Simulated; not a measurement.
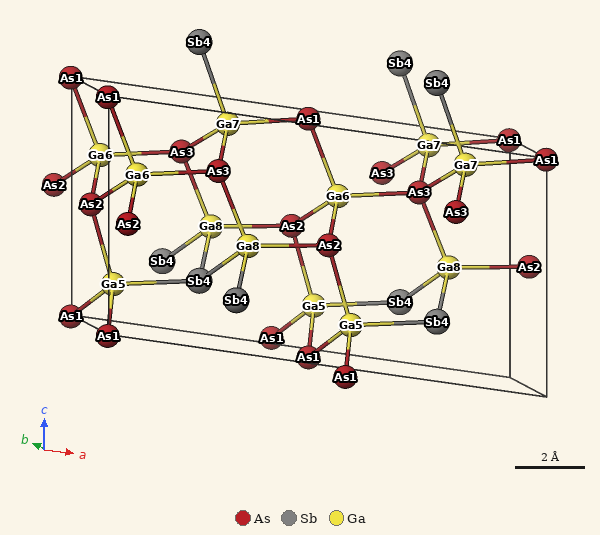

**Figure 1.** The structure (ball-and-stick view of the cell 2 times as large as that of the calculation, set on its symmetry axes, seen slightly off an axis; bonded neighbours outside the cell are drawn too; atoms are numbered from 1 in the order of the input). An atom can appear more than once, as a periodic image.

Ga4SbAs3: single-point calculation

System: Ga4SbAs3 (Cm, 8 atoms in the cell).
Method: DFT, PBE with spin-orbit coupling, plane waves, PAW.

The structure was built on a prototype by a generator; it need not be a known phase. The geometry comes from this level: r2SCAN. Figures and captions count atoms from 1; the log counts them from 0 in places.

The input:
```yaml
crystal:
  lattice:
    - [6.7798581486, -2.047476289, -0.0031809136]
    - [6.7798581486, 2.047476289, -0.0031809136]
    - [-1.2359741638, 0.0, 6.9766334051]
  atoms:
    - { symbol: As, position: [0.0019442782, 0.0019442782, 0.0061950056] }
    - { symbol: As, position: [0.4981393227, 0.4981393227, 0.4948567271] }
    - { symbol: As, position: [0.749433362, 0.749433362, 0.2492254446] }
    - { symbol: Sb, position: [0.2505676991, 0.2505676991, 0.7499842012] }
    - { symbol: Ga, position: [0.4474297816, 0.4474297816, 0.8157150725] }
    - { symbol: Ga, position: [0.934802972, 0.934802972, 0.3128037696] }
    - { symbol: Ga, position: [0.1857027059, 0.1857027059, 0.0756011984] }
    - { symbol: Ga, position: [0.6819798784, 0.6819798784, 0.545618581] }
kpoints:
  mp_grid: { grid: [6, 6, 4] }
  band_path:
    path:
      - [0.0, 0.0, 0.0]
      - [-0.2735195882, 0.2735195882, 0.0]
      - [0.2735195882, 0.7264804118, 0.0]
      - [0.5, 0.5, 0.0]
      - [0.5, 0.5, -0.5]
      - [0.2656468544, 0.7343531456, -0.5]
      - [-0.2656468544, 0.2656468544, -0.5]
      - [0.0, 0.0, -0.5]
      - [0.0, 0.5, -0.5]
      - [0.05, 0.05, -0.05]
    npoints: 1
hamiltonian:
  xc: pbe
scf:
  occupations: { method: fermi_dirac, width: 0.02 }
  n_extra_bands: 12
magnetization:
  noncollinear: true
  spin_orbit: true
output:
  forces: true
  stress: true
  eigenvalues: true
```

Hardware: 4 threads of Arm Neoverse V1, 24 GiB of memory available, shared host.

Run as:
```bash
dft run input.yaml --threads 4 --pin off --max-ram 6451MiB --backend cpu --events-out ev --progress --plain --runs-dir out
```

Output:
```
scf.n_extra_bands = 12 over 112 filled bands (N_el = 112.0): the run solves 124 bands
Engine: dft, aarch64-unknown-linux-gnu
Pseudopotentials: kind: paw_fr
Pseudopotential: As, paw_fr, valence charge 15, recommended cutoff 420 eV (normal), As.paw#standard-fr
Pseudopotential: Sb, paw_fr, valence charge 15, recommended cutoff 420 eV (normal), Sb.paw#standard-fr
Pseudopotential: Ga, paw_fr, valence charge 13, recommended cutoff 420 eV (normal), Ga.paw#standard-fr
Functional definition: PBE
  parameter kappa = 0.804
  parameter beta = 0.06672455060314922
  exchange = pbe_x(kappa = kappa, mu = beta*pi^2/3)
  correlation = pbe_c(beta = beta)
non-collinear run that drives no moment, with spin-orbit: no starting moment large enough to seed its density (crystal.atoms[].spin), no starting occupations that ask for one, no magnetisation constraint and no magnetic field, so the semilocal B_xc is pinned to zero
Crystal: 8 atoms, lattice volume = 193.678 Å³
Basis set: ecut = 420 eV, 3797 PW (Γ), exchange–correlation on 96×96×96 points (8 copies of the dense FFT grid, shifted against one another)
Bands: 124, of which v1, the nominal top of the filled ones, is band 112 counted from 1 (111 counted from 0)
Symmetry: 2 space group operations + 2 with time reversal
Magnetic group: BNS 8.33 (UNI 40), of the structure as read, at distance tolerance 5.8e-5 Å
k-points: 47 of 144 (time reversal used)
Projection manifold: j_resolved (fully-relativistic pseudo-atomic orbitals)
Non-local potential: As, projectors of the file, l = 0: 2, l = 1: 4, l = 2: 6, l = 3: 2
Non-local potential: Sb, projectors of the file, l = 0: 2, l = 1: 4, l = 2: 4, l = 3: 4
Non-local potential: Ga, projectors of the file, l = 0: 2, l = 1: 4, l = 2: 6, l = 3: 2
PAW form: soft (Blöchl's): semilocal exchange-correlation on the pseudo side does not see the compensation charge
PAW one-centre angular grid: As, 590 points (default); XC on 64 Gauss nodes
PAW one-centre angular grid: Sb, 590 points (default); XC on 96 Gauss nodes
PAW one-centre angular grid: Ga, 590 points (default); XC on 64 Gauss nodes
Initial density: superposition of atomic densities (chi_scale 0.1, normalization cell, long waves kept (reshape's long-wave potential 0.03 eV rms))
Initial wavefunctions: pseudopotential atomic-orbital guess
Functional: x = pbe(κ = 0.804, μ = 0.2195149727645171), c = pbe(β = 0.06672455060314922)
SCF iter   1: F=—  HF=-36190.601100 eV  |F-HF|=—  |Δ(HF+E_count)|=         —  Δρ=3.55e-2  dr2=1.75e0  dr2_m=0.00e0 (ungated)  ethr=3.10e-3  |M|=0.00e0 ∫|m|=0.00e0 μB  |m|>n=0.0e0 m-floor=0.0e0 τ_xc=0.0e0  β_m=0.30  ⟨swp⟩=6.4  Hψ=26507  notcnv=0
preconditioner: auto → Kerker (q_TF=auto, 2.490 Å⁻¹)  [metal: Δε(μ)=0.043 eV  Ē_g=13.424 eV  σ=0.020 eV  W_gap=0.49  n_scr=54 (ndim 8)  ℏωp=22.6 eV  f_vac=0.003  D(μ)=0.30/eV (n_scr^D=0)]
spin=Noncollinear: Kerker preconditioning applied to the charge; magnetization (m_x, m_y, m_z) channels mix plain (no charge-response kernel on spin).
SCF iter   2: F=—  HF=-36190.490220 eV  |F-HF|=—  |Δ(HF+E_count)|=   1.11e-1  Δρ=2.70e-2  dr2=1.15e0  dr2_m=0.00e0 (ungated)  ethr=1.56e-3  |M|=0.00e0 ∫|m|=0.00e0 μB  |m|>n=0.0e0 m-floor=0.0e0 τ_xc=0.0e0  β_m=0.63  ⟨swp⟩=1.0  Hψ=7050  notcnv=0  defer=10
preconditioner: auto → Resta (q_TF=auto, 2.490 Å⁻¹)  ε∞=3.9  [insulator: Δε(μ)=0.050 eV  Ē_g=13.360 eV  σ=0.020 eV  W_gap=0.55  n_scr=54 (ndim 8)  ℏωp=22.6 eV  f_vac=0.004  D(μ)=0.27/eV (n_scr^D=0)  ε∞_Penn≈3.9]
spin=Noncollinear: Resta preconditioning applied to the charge; magnetization (m_x, m_y, m_z) channels mix plain (no charge-response kernel on spin).
SCF iter   3: F=—  HF=-36190.296802 eV  |F-HF|=—  |Δ(HF+E_count)|=   1.93e-1  Δρ=4.49e-3  dr2=7.15e-2  dr2_m=0.00e0 (ungated)  ethr=1.03e-3  |M|=0.00e0 ∫|m|=0.00e0 μB  |m|>n=0.0e0 m-floor=0.0e0 τ_xc=0.0e0  β_m=0.61  ⟨swp⟩=2.3  Hψ=7042  notcnv=0  defer=141
SCF iter   4: F=—  HF=-36190.280712 eV  |F-HF|=—  |Δ(HF+E_count)|=   1.61e-2  Δρ=3.09e-3  dr2=1.76e-2  dr2_m=0.00e0 (ungated)  ethr=6.38e-5  |M|=0.00e0 ∫|m|=0.00e0 μB  |m|>n=0.0e0 m-floor=0.0e0 τ_xc=0.0e0  β_m=0.73  ⟨swp⟩=2.9  Hψ=9618  notcnv=0  defer=264
SCF iter   5: F=—  HF=-36190.289488 eV  |F-HF|=—  |Δ(HF+E_count)|=   8.78e-3  Δρ=9.33e-4  dr2=2.47e-3  dr2_m=0.00e0 (ungated)  ethr=1.57e-5  |M|=0.00e0 ∫|m|=0.00e0 μB  |m|>n=0.0e0 m-floor=0.0e0 τ_xc=0.0e0  β_m=0.78  ⟨swp⟩=2.0  Hψ=8684  notcnv=0  defer=264
SCF iter   6: F=—  HF=-36190.291782 eV  |F-HF|=—  |Δ(HF+E_count)|=   2.29e-3  Δρ=2.89e-4  dr2=1.76e-4  dr2_m=0.00e0 (ungated)  ethr=2.21e-6  |M|=0.00e0 ∫|m|=0.00e0 μB  |m|>n=0.0e0 m-floor=0.0e0 τ_xc=0.0e0  β_m=0.72  ⟨swp⟩=2.0  Hψ=11128  notcnv=0  defer=264
SCF iter   7: F=—  HF=-36190.292024 eV  |F-HF|=—  |Δ(HF+E_count)|=   2.42e-4  Δρ=8.85e-5  dr2=1.22e-5  dr2_m=0.00e0 (ungated)  ethr=1.57e-7  |M|=0.00e0 ∫|m|=0.00e0 μB  |m|>n=0.0e0 m-floor=0.0e0 τ_xc=0.0e0  β_m=0.85  ⟨swp⟩=2.0  Hψ=10828  notcnv=0  defer=264
SCF iter   8: F=—  HF=-36190.292119 eV  |F-HF|=—  |Δ(HF+E_count)|=   9.49e-5  Δρ=2.06e-5  dr2=7.84e-7  dr2_m=0.00e0 (ungated)  ethr=1.09e-8  |M|=0.00e0 ∫|m|=0.00e0 μB  |m|>n=0.0e0 m-floor=0.0e0 τ_xc=0.0e0  β_m=0.88  ⟨swp⟩=2.0  Hψ=11058  notcnv=0  defer=264
SCF iter   9: F=—  HF=-36190.292121 eV  |F-HF|=—  |Δ(HF+E_count)|=   2.09e-6  Δρ=1.31e-5  dr2=2.59e-7  dr2_m=0.00e0 (ungated)  ethr=8.93e-11  |M|=0.00e0 ∫|m|=0.00e0 μB  |m|>n=0.0e0 m-floor=0.0e0 τ_xc=0.0e0  β_m=0.75  ⟨swp⟩=11.1  Hψ=32124  notcnv=0
SCF iter  10: F=-36190.292121 eV  HF=-36190.292121 eV  |F-HF|=4.80e-8  |Δ(HF+E_count)|=   2.39e-8  Δρ=3.00e-6  dr2=2.89e-8  dr2_m=0.00e0 (ungated)  ethr=8.93e-11  |M|=0.00e0 ∫|m|=0.00e0 μB  |m|>n=0.0e0 m-floor=0.0e0 τ_xc=0.0e0  ⟨swp⟩=4.6  Hψ=21126  notcnv=0
SCF 1 converged in 10 iterations: F = -36190.292121 eV  dr2 = 2.89e-8
  greatest PAW one-centre occupation: 0.999 electrons in one spin orbital (limit 2), on the As atom at site 2 (counted from 0), in its partial waves of l = 2
```

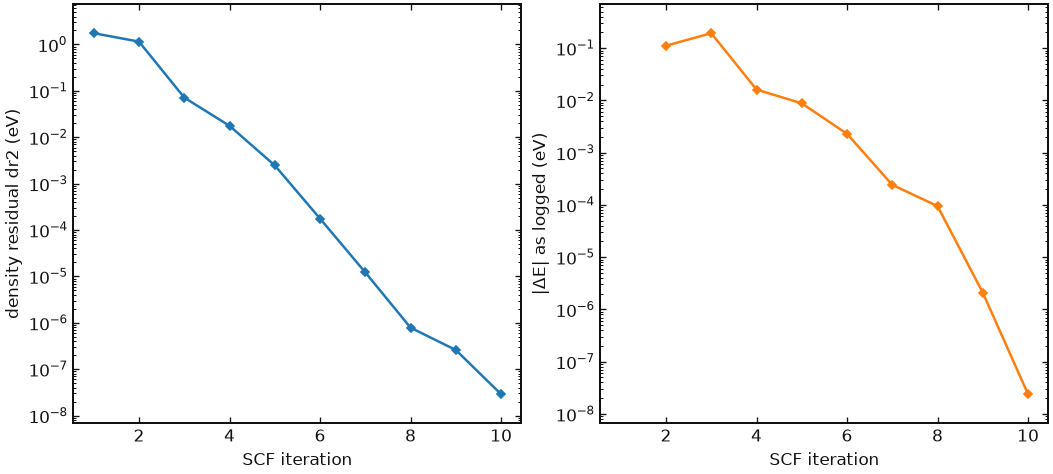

**Figure 2.** Convergence of the self-consistent field: density residual dr2 and size of the energy change against the SCF iteration. The residual falls at every step.

```
NSCF: frozen V_eff on 10 k-points
SCF converged after 10 iterations
Magnetization: |M| = 0.0000 μB,  M = (+0.0000, +0.0000, +0.0000) μB
Absolute magnetization: 0.0000 μB (∫|m|)
  site 0: m = (+0.0000, +0.0000, +0.0000) μB, |m| = 0.0000 μB  (R = 1.01 Å)
  site 1: m = (+0.0000, +0.0000, +0.0000) μB, |m| = 0.0000 μB  (R = 1.01 Å)
  site 2: m = (+0.0000, +0.0000, +0.0000) μB, |m| = 0.0000 μB  (R = 1.00 Å)
  site 3: m = (+0.0000, +0.0000, +0.0000) μB, |m| = 0.0000 μB  (R = 1.07 Å)
  site 4: m = (+0.0000, +0.0000, +0.0000) μB, |m| = 0.0000 μB  (R = 1.03 Å)
  site 5: m = (+0.0000, +0.0000, +0.0000) μB, |m| = 0.0000 μB  (R = 1.02 Å)
  site 6: m = (+0.0000, +0.0000, +0.0000) μB, |m| = 0.0000 μB  (R = 1.01 Å)
  site 7: m = (+0.0000, +0.0000, +0.0000) μB, |m| = 0.0000 μB  (R = 1.00 Å)
Free energy (F): -36190.292121 eV
Harris-Foulkes:  -36190.292121 eV  (|F-HF|=4.80e-8)
Internal energy: -36190.291907 eV  (E = F + TS)
E sigma→0 (E₀):  -36190.292014 eV
Entropy (-TS):   -0.000215 eV (-0.027 meV/atom)
Fermi energy:    8.212167 eV
--- Per-component energies (eV) ---
  E_band       = -1206.460299
  E_kinetic    = 980.969040
  E_local      = -15762.491220  (includes V_loc(G=0)·N_el)
  E_nonlocal   = 51.738333
  E_hartree    = 7768.377669
  E_xc         = -652.645047
  E_vxc        = -566.160663  (∫ρ·V_xc dr)
  E_paw        = -18042.536556  (= ΣΔE_a)
  E_vpaw       = -1447.273516  (= ΣTr[D̂ρ^β])
  E_aug_tail   = -0.000466  (compensation charges beyond the density's cutoff)
  E_ewald      = -10533.703659
  E_smearing   = -0.000215  (= −TS)
  E_closure    = -0.000000  (closes the sum)
  Σ components = -36190.292121   (vs F -36190.292121, Δ=0.00e0)
--- Forces (eV/Å), atoms counted from 1 ---
  atom   1  As    -0.03742740    -0.00000000    -0.00544748
  atom   2  As    -0.02215933    -0.00000000    -0.00043150
  atom   3  As     0.03242646    -0.00000000    -0.01982156
  atom   4  Sb     0.02287986     0.00000000     0.03434659
  atom   5  Ga     0.02957435    -0.00000000     0.00335588
  atom   6  Ga     0.01180923     0.00000000     0.00153893
  atom   7  Ga    -0.00753538    -0.00000000     0.00347115
  atom   8  Ga    -0.02956900    -0.00000000    -0.01701563
  max |Σ_I F_I| component: 3.62e-6 eV/Å
--- Stress (GPa, compression-positive) ---
        2.562330      -0.000000      -0.002916
       -0.000000       2.551359       0.000000
       -0.002916       0.000000       2.559861
  P = ⅓ Tr σ = 2.5578 GPa (25.578 kbar)
--- Band table (eV; the first three rows and the last of 47) ---
  k-point 0: bands = ["-27.7545", "-27.7545", "-27.7513", "-27.7513", "-27.7495", "-27.7495", "-27.7463", "-27.7463", "-27.6942", "-27.6942", "-27.6882", "-27.6882", "-27.0297", "-27.0297", "-27.0250", "-27.0250", "-27.0249", "-27.0249", "-27.0228", "-27.0228", "-27.0194", "-27.0194", "-27.0183", "-27.0183", "-26.9697", "-26.9697", "-26.9636", "-26.9636", "-26.9596", "-26.9596", "-21.0993", "-21.0993", "-21.0929", "-21.0929", "-19.8693", "-19.8693", "-19.8561", "-19.8561", "-19.8512", "-19.8512", "-7.2103", "-7.2103", "-7.1949", "-7.1949", "-7.1683", "-7.1683", "-7.1550", "-7.1550", "-7.1089", "-7.1089", "-7.0998", "-7.0998", "-7.0144", "-7.0144", "-7.0009", "-7.0009", "-6.7759", "-6.7759", "-6.7402", "-6.7402", "-6.7256", "-6.7256", "-6.7134", "-6.7134", "-6.6902", "-6.6902", "-6.6803", "-6.6803", "-6.6698", "-6.6698", "-6.6343", "-6.6343", "-6.6219", "-6.6219", "-6.5751", "-6.5751", "-6.5354", "-6.5354", "-6.5239", "-6.5239", "-4.4706", "-4.4706", "-2.9413", "-2.9413", "-2.7577", "-2.7577", "-1.7018", "-1.7018", "1.4350", "1.4350", "1.7026", "1.7026", "1.8428", "1.8428", "4.7256", "4.7256", "4.8511", "4.8511", "5.7827", "5.7827", "5.9642", "5.9642", "6.6957", "6.6957", "6.9418", "6.9418", "7.7107", "7.7107", "8.0240", "8.0240", "8.1338", "8.1338", "8.2556", "8.2556", "8.8999", "8.8999", "9.8469", "9.8469", "10.2534", "10.2534", "11.3299", "11.3299", "11.5094", "11.5094"]
  k-point 1: bands = ["-27.7545", "-27.7545", "-27.7513", "-27.7513", "-27.7495", "-27.7495", "-27.7463", "-27.7463", "-27.6942", "-27.6942", "-27.6882", "-27.6882", "-27.0297", "-27.0297", "-27.0250", "-27.0250", "-27.0249", "-27.0248", "-27.0228", "-27.0228", "-27.0194", "-27.0194", "-27.0183", "-27.0183", "-26.9697", "-26.9697", "-26.9636", "-26.9636", "-26.9596", "-26.9596", "-21.0993", "-21.0992", "-21.0929", "-21.0929", "-19.8693", "-19.8693", "-19.8560", "-19.8560", "-19.8512", "-19.8512", "-7.2123", "-7.2096", "-7.1947", "-7.1945", "-7.1701", "-7.1649", "-7.1547", "-7.1544", "-7.1096", "-7.1088", "-7.0997", "-7.0995", "-7.0140", "-7.0137", "-7.0007", "-7.0006", "-6.7801", "-6.7758", "-6.7396", "-6.7349", "-6.7271", "-6.7254", "-6.7158", "-6.7130", "-6.6909", "-6.6904", "-6.6813", "-6.6809", "-6.6710", "-6.6705", "-6.6336", "-6.6334", "-6.6224", "-6.6211", "-6.5760", "-6.5748", "-6.5356", "-6.5356", "-6.5246", "-6.5240", "-4.3291", "-4.3289", "-3.2423", "-3.2394", "-2.7523", "-2.7520", "-1.6867", "-1.6854", "1.4537", "1.4686", "1.5559", "1.5826", "2.7989", "2.8288", "4.1037", "4.2042", "5.5482", "5.5917", "5.7061", "5.7922", "5.8522", "5.8548", "6.1277", "6.1385", "6.2727", "6.3137", "6.7013", "6.7097", "7.5059", "7.5680", "7.8207", "7.8330", "9.3782", "9.3969", "9.7052", "9.7116", "9.9854", "9.9910", "10.5064", "10.5433", "11.1764", "11.2077", "11.7268", "11.7662"]
  k-point 2: bands = ["-27.7545", "-27.7545", "-27.7513", "-27.7513", "-27.7495", "-27.7495", "-27.7463", "-27.7463", "-27.6942", "-27.6942", "-27.6882", "-27.6882", "-27.0297", "-27.0297", "-27.0250", "-27.0250", "-27.0249", "-27.0249", "-27.0228", "-27.0228", "-27.0194", "-27.0194", "-27.0183", "-27.0183", "-26.9697", "-26.9697", "-26.9636", "-26.9636", "-26.9596", "-26.9596", "-21.0993", "-21.0993", "-21.0929", "-21.0929", "-19.8693", "-19.8693", "-19.8560", "-19.8560", "-19.8512", "-19.8512", "-7.2117", "-7.2117", "-7.1943", "-7.1943", "-7.1668", "-7.1668", "-7.1539", "-7.1539", "-7.1095", "-7.1095", "-7.0993", "-7.0993", "-7.0132", "-7.0132", "-7.0004", "-7.0004", "-6.7802", "-6.7802", "-6.7330", "-6.7330", "-6.7280", "-6.7280", "-6.7157", "-6.7157", "-6.6910", "-6.6910", "-6.6820", "-6.6820", "-6.6717", "-6.6717", "-6.6328", "-6.6328", "-6.6216", "-6.6216", "-6.5757", "-6.5757", "-6.5358", "-6.5358", "-6.5247", "-6.5247", "-4.0575", "-4.0575", "-3.6693", "-3.6693", "-2.6824", "-2.6824", "-1.7487", "-1.7487", "1.5407", "1.5407", "1.7250", "1.7250", "4.1927", "4.1927", "4.2479", "4.2479", "4.4518", "4.4518", "4.6297", "4.6297", "6.0063", "6.0063", "6.2289", "6.2289", "6.5553", "6.5553", "6.7042", "6.7042", "6.8890", "6.8890", "7.3524", "7.3524", "9.9222", "9.9222", "10.0240", "10.0240", "10.1365", "10.1365", "10.7132", "10.7132", "11.0387", "11.0387", "11.4645", "11.4645"]
  k-point 46: bands = ["-27.7545", "-27.7545", "-27.7513", "-27.7513", "-27.7495", "-27.7495", "-27.7463", "-27.7463", "-27.6942", "-27.6942", "-27.6882", "-27.6882", "-27.0297", "-27.0297", "-27.0250", "-27.0250", "-27.0249", "-27.0249", "-27.0228", "-27.0228", "-27.0194", "-27.0194", "-27.0183", "-27.0183", "-26.9697", "-26.9697", "-26.9636", "-26.9636", "-26.9596", "-26.9596", "-21.0993", "-21.0993", "-21.0929", "-21.0929", "-19.8693", "-19.8693", "-19.8560", "-19.8560", "-19.8512", "-19.8512", "-7.2103", "-7.2103", "-7.1946", "-7.1946", "-7.1656", "-7.1656", "-7.1539", "-7.1539", "-7.1129", "-7.1129", "-7.0997", "-7.0997", "-7.0159", "-7.0159", "-7.0001", "-7.0001", "-6.7753", "-6.7753", "-6.7332", "-6.7332", "-6.7264", "-6.7264", "-6.7153", "-6.7153", "-6.6935", "-6.6935", "-6.6824", "-6.6824", "-6.6722", "-6.6722", "-6.6334", "-6.6334", "-6.6215", "-6.6215", "-6.5760", "-6.5760", "-6.5359", "-6.5359", "-6.5246", "-6.5246", "-3.6568", "-3.6568", "-3.5181", "-3.5181", "-3.2423", "-3.2423", "-2.2655", "-2.2655", "2.6398", "2.6398", "2.7146", "2.7146", "3.1385", "3.1385", "3.3408", "3.3408", "5.4206", "5.4206", "5.6823", "5.6823", "5.7480", "5.7480", "5.8284", "5.8284", "6.0170", "6.0170", "6.1034", "6.1034", "6.9816", "6.9816", "7.6735", "7.6735", "9.7515", "9.7515", "9.7832", "9.7832", "9.8583", "9.8583", "10.3964", "10.3964", "11.0405", "11.0405", "11.2030", "11.2030"]
```

Key numbers:

```tsv
quantity	value
outcome	converged
space group (tolerance 0.01 Å)	Cm (8)
electrons treated	112
free energy	−36190.2921 eV
Fermi energy	8.212 eV
band gap	0.04 eV
net moment of the cell	0.00 μB
integrated absolute moment	0.00 μB
pressure	2.56 GPa
largest force (length of the vector)	0.041 eV/Å
wall time	3.2 min (CPU time 13 min)
peak memory	3.3 GiB
```
